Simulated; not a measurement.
**Run report: KH, single-point calculation**

- system: KH (F-43m, 2 atoms in the cell)
- method: DFT, PBE, plane waves, PAW, no spin polarisation

The structure was built on a prototype by a generator. The geometry comes from this level: r2SCAN. It belongs to a series of runs on one base structure; here: drawn settings. Figures and captions count atoms from 1; the log counts them from 0 in places.

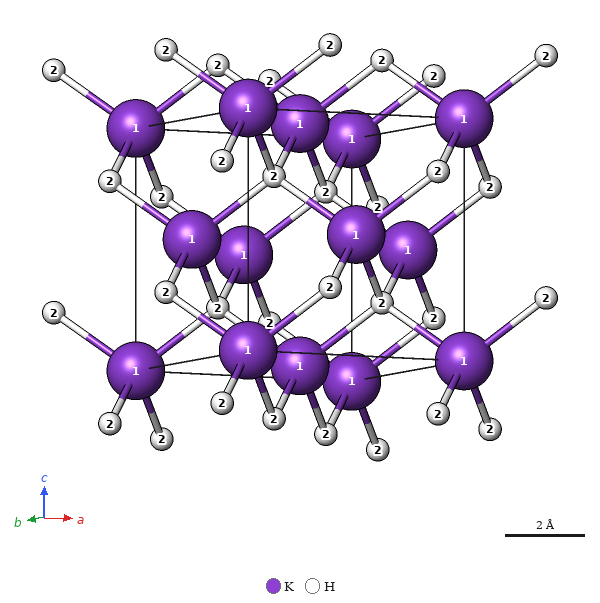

The input geometry (ball-and-stick view of the cell 4 times as large as that of the calculation, set on its symmetry axes, seen at an oblique angle; neighbours outside the cell are drawn fainter; atoms are numbered from 1 in the order of the input). An atom can appear more than once, as a periodic image. Near neighbours in the periodic cell (some may lie outside the picture): K has 4 H at 2.69 Å; H has 4 K at 2.69 Å.

The input
```yaml
crystal:
  lattice:
    - [0.0, 3.104228787, 3.104228787]
    - [3.104228787, 0.0, 3.104228787]
    - [3.104228787, 3.104228787, 0.0]
  atoms:
    - { symbol: K, position: [0.0, 0.0, 0.0] }
    - { symbol: H, position: [0.25, 0.25, 0.25] }
kpoints:
  mp_grid: { grid: [6, 6, 6] }
hamiltonian:
  xc: pbe
scf:
  occupations: { method: fixed }
output:
  optics:
    e_range: [2, 30]
    de: 0.1
    sigma: 0.03
    scissors: 2.5
    scheme: fermi_dirac
    bands: scf
```

Command:
```bash
dft run input.yaml --threads 4 --pin off --max-ram 3686MiB --backend cpu --events-out ev --progress --plain --runs-dir out
```

Log
```
Engine: dft, aarch64-unknown-linux-gnu
Pseudopotentials: kind: paw
Pseudopotential: K, paw, valence charge 9, recommended cutoff 420 eV (normal), K.paw
Pseudopotential: H, paw, valence charge 1, recommended cutoff 420 eV (normal), H.paw
Functional definition: PBE
  parameter kappa = 0.804
  parameter beta = 0.06672455060314922
  exchange = pbe_x(kappa = kappa, mu = beta*pi^2/3)
  correlation = pbe_c(beta = beta)
Crystal: 2 atoms, lattice volume = 59.826 Å³
Basis set: ecut = 420 eV, 1211 PW (Γ)
Bands: 9, of which v1, the nominal top of the filled ones, is band 5 counted from 1 (4 counted from 0)
Symmetry: 24 space group operations
Space group: F-43m (ITA 216), of the structure as read, at distance tolerance 3.9e-5 Å
k-points: 16 of 216 (time reversal used)
Non-local potential: K, projectors of the file, l = 0: 3, l = 1: 2, l = 2: 2
Non-local potential: H, projectors of the file, l = 0: 2, l = 1: 1
PAW form: soft (Blöchl's): semilocal exchange-correlation on the pseudo side does not see the compensation charge
PAW one-centre angular grid: K, 110 points (default); XC on 64 Gauss nodes
PAW one-centre angular grid: H, 110 points (default); XC on 64 Gauss nodes
Initial density: superposition of atomic densities (neutral atoms: chi_scale 0, normalization atom), corrected by the library's trained network
Initial wavefunctions: pseudopotential atomic-orbital guess
Functional: x = pbe(κ = 0.804, μ = 0.2195149727645171), c = pbe(β = 0.06672455060314922)
SCF iter   1: F=—  HF=-1553.928107 eV  |F-HF|=—  |Δ(HF+E_count)|=         —  Δρ=1.24e-3  dr2=1.30e-3  ethr=1.77e-3  ⟨swp⟩=4.8  Hψ=914  notcnv=0  defer=25
preconditioner: auto → none  [insulator: Δε(μ)=3.667 eV  Ē_g=15.953 eV  n_scr=14 (ndim 8)  ℏωp=13.6 eV  f_vac=0.179  ε∞_Penn≈1.7]
SCF iter   2: F=—  HF=-1553.927998 eV  |F-HF|=—  |Δ(HF+E_count)|=   1.09e-4  Δρ=4.10e-4  dr2=1.51e-4  ethr=1.30e-5  ⟨swp⟩=2.0  Hψ=326  notcnv=0  defer=26
SCF iter   3: F=—  HF=-1553.928203 eV  |F-HF|=—  |Δ(HF+E_count)|=   2.05e-4  Δρ=1.26e-4  dr2=1.02e-5  ethr=1.51e-6  ⟨swp⟩=3.0  Hψ=256  notcnv=0  defer=26
SCF iter   4: F=—  HF=-1553.928225 eV  |F-HF|=—  |Δ(HF+E_count)|=   2.14e-5  Δρ=2.52e-5  dr2=5.47e-7  ethr=1.02e-7  ⟨swp⟩=3.0  Hψ=251  notcnv=0  defer=7
SCF iter   5: F=—  HF=-1553.928227 eV  |F-HF|=—  |Δ(HF+E_count)|=   2.64e-6  Δρ=5.54e-6  dr2=1.43e-8  ethr=5.47e-9  ⟨swp⟩=2.9  Hψ=205  notcnv=0
SCF iter   6: F=—  HF=-1553.928227 eV  |F-HF|=—  |Δ(HF+E_count)|=   4.37e-8  Δρ=7.24e-7  dr2=2.31e-10  ethr=1.43e-10  ⟨swp⟩=2.7  Hψ=219  notcnv=0
SCF iter   7: F=-1553.928227 eV  HF=-1553.928227 eV  |F-HF|=1.61e-11  |Δ(HF+E_count)|=  4.87e-10  Δρ=5.64e-8  dr2=1.19e-12  ethr=1.00e-12  ⟨swp⟩=4.0  Hψ=806  notcnv=0
SCF 1 converged in 7 iterations: F = -1553.928227 eV  dr2 = 1.19e-12
  greatest PAW one-centre occupation: 0.988 electrons in one spin orbital (limit 2), on the K atom at site 0 (counted from 0), in its partial waves of l = 0
```

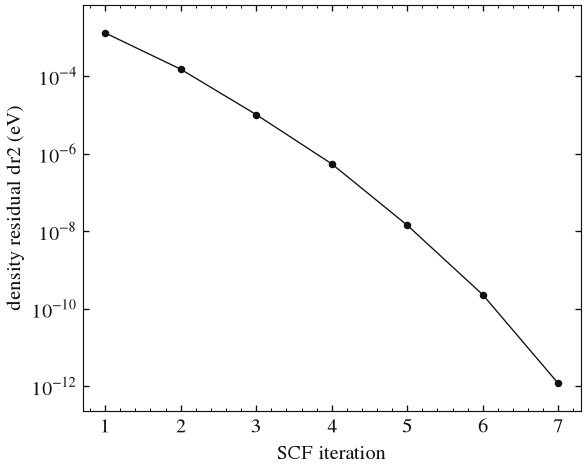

Convergence of the self-consistent field: density residual dr2 against the SCF iteration. The residual falls at every step.

```
Optics k sum: 0 of 16 k-points
Optics k sum: 1 of 16 k-points
Optics k sum: 2 of 16 k-points
Optics k sum: 3 of 16 k-points
Optics k sum: 4 of 16 k-points
Optics k sum: 5 of 16 k-points
Optics k sum: 6 of 16 k-points
Optics k sum: 7 of 16 k-points
Optics k sum: 8 of 16 k-points
Optics k sum: 9 of 16 k-points
Optics k sum: 10 of 16 k-points
Optics k sum: 11 of 16 k-points
Optics k sum: 12 of 16 k-points
Optics k sum: 13 of 16 k-points
Optics k sum: 14 of 16 k-points
Optics k sum: 15 of 16 k-points
Optics k sum: 16 of 16 k-points
Optics k sum: 0 of 16 k-points
Optics k sum: 1 of 16 k-points
Optics k sum: 2 of 16 k-points
Optics k sum: 3 of 16 k-points
Optics k sum: 4 of 16 k-points
Optics k sum: 5 of 16 k-points
Optics k sum: 6 of 16 k-points
Optics k sum: 7 of 16 k-points
Optics k sum: 8 of 16 k-points
Optics k sum: 9 of 16 k-points
Optics k sum: 10 of 16 k-points
Optics k sum: 11 of 16 k-points
Optics k sum: 12 of 16 k-points
Optics k sum: 13 of 16 k-points
Optics k sum: 14 of 16 k-points
Optics k sum: 15 of 16 k-points
Optics k sum: 16 of 16 k-points
NSCF: frozen V_eff on 1 k-points
NSCF: frozen V_eff on 1 k-points
SCF converged after 7 iterations
Free energy (F): -1553.928227 eV
Harris-Foulkes:  -1553.928227 eV  (|F-HF|=1.61e-11)
Internal energy: -1553.928227 eV  (E = F + TS)
E sigma→0 (E₀):  -1553.928227 eV
Fermi energy:    0.266529 eV
--- Per-component energies (eV) ---
  E_band       = -132.523892
  E_kinetic    = 266.810261
  E_local      = -703.870688  (includes V_loc(G=0)·N_el)
  E_nonlocal   = 14.034135
  E_hartree    = 248.043509
  E_xc         = -143.940961
  E_vxc        = -176.172100  (∫ρ·V_xc dr)
  E_paw        = -782.271897  (= ΣΔE_a)
  E_vpaw       = -29.411425  (= ΣTr[D̂ρ^β])
  E_aug_tail   = -0.001094  (compensation charges beyond the density's cutoff)
  E_ewald      = -452.731493
  E_smearing   = -0.000000  (= −TS)
  E_closure    = 0.000000  (closes the sum)
  Σ components = -1553.928227   (vs F -1553.928227, Δ=0.00e0)
--- Band table (eV; the first three rows and the last of 16) ---
  k-point 0: bands = ["-28.9135", "-12.3509", "-12.3509", "-12.3509", "-1.2380", "5.9523", "7.2467", "7.2467", "7.2467"]
  k-point 1: bands = ["-28.9108", "-12.3893", "-12.3556", "-12.3556", "-0.9788", "5.0459", "7.3753", "7.3753", "8.2378"]
  k-point 2: bands = ["-28.9056", "-12.4645", "-12.3651", "-12.3651", "-0.4054", "4.1966", "7.3060", "7.3060", "8.5682"]
  k-point 15: bands = ["-28.8995", "-12.4740", "-12.4239", "-12.4023", "0.2624", "4.4842", "5.4170", "6.9151", "9.0901"]
```

File optics_head.txt
```
# E[eV]	eps2_xx	eps2_yy	eps2_zz	eps2_xy	eps2_xz	eps2_yz	eps1_xx	eps1_yy	eps1_zz	eps1_xy	eps1_xz	eps1_yz	loss_summed_bands_xx	loss_summed_bands_yy	loss_summed_bands_zz
# format = dft-optics/6
# eps_inf(xx yy zz) = 1.822326 1.822326 1.822326
# eps_inf_bands = summed_by_request
# eps_inf_summed_bands(xx yy zz) = 1.822326 1.822326 1.822326
# k_sum = mesh_cells
# eps2_relative_error = 0.0053
# eps_inf_relative_error = 0.0037
# f_sum_n_eff(xx yy zz) = 3.364577 3.364577 3.364577 of n_electrons = 10.000000
# f_sum_n_eff_momentum_only(xx yy zz) = 3.405831 3.405831 3.405831
# loss_f_sum_n_eff(xx yy zz) = 4.224677 4.224677 4.224677
# perfect_screening_sum(xx yy zz) = 0.451251 0.451251 0.451251
# perfect_screening_sum_on_rows(xx yy zz) = 0.426646 0.426646 0.426646
# the maxima of the summed bands' own loss function (the loss_summed_bands columns) are measured between the rows too: peak_sampling_summed_bands says what part of their heights the rows count for, and missed_extrema_summed_bands lists those of which they count for under four fifths, the half width
# peak_sampling_summed_bands_xx(least_part_sampled least_sampled_at_ev n_extrema n_missed) = 2.729748e-1 11.657948040352293 9 1
# missed_extrema_summed_bands_xx_0(kind at_ev height curvature_half_width_ev lorentzian_area_ev part_sampled) = finite 11.657948040352293 2.370675e1 2.576753e-2 1.919087e0 2.729748e-1
# peak_sampling_summed_bands_yy(least_part_sampled least_sampled_at_ev n_extrema n_missed) = 2.729748e-1 11.657948040352293 9 1
# missed_extrema_summed_bands_yy_0(kind at_ev height curvature_half_width_ev lorentzian_area_ev part_sampled) = finite 11.657948040352293 2.370675e1 2.576753e-2 1.919087e0 2.729748e-1
# peak_sampling_summed_bands_zz(least_part_sampled least_sampled_at_ev n_extrema n_missed) = 2.729748e-1 11.657948040352293 9 1
# missed_extrema_summed_bands_zz_0(kind at_ev height curvature_half_width_ev lorentzian_area_ev part_sampled) = finite 11.657948040352293 2.370675e1 2.576753e-2 1.919087e0 2.729748e-1
# n_bands = 9
# the loss_summed_bands columns' heights are not shown to be converged in n_bands (the SCF's count)
# valid_up_to_ev = 9.886302
# loss_band_truncation_warned_of = loss_summed_bands_xx loss_summed_bands_yy loss_summed_bands_zz
# least_direct_gap_ev = 3.804891e0 at k(fractional) = 0.000000 -0.500000 -0.500000, k_point = 12, channel = 0, bands = 4 5 (counted from 0)
# evaluated_top_ev = 41.300000
# all_electron_strengths = true
```

Results in brief

```tsv
quantity	value
outcome	converged
space group (tolerance 0.01 Å)	F-43m (216)
electrons treated	10
free energy	−1553.9282 eV
Fermi energy	0.267 eV
gap on the k-point mesh	3.65 eV
hardware	4 threads of Arm Neoverse V2, 24 GiB of memory available, shared host
wall time	2 s (CPU time 6.4 s)
peak memory	0.48 GiB
```

Remarks

Settings chosen away from the usual ones: drawn settings.
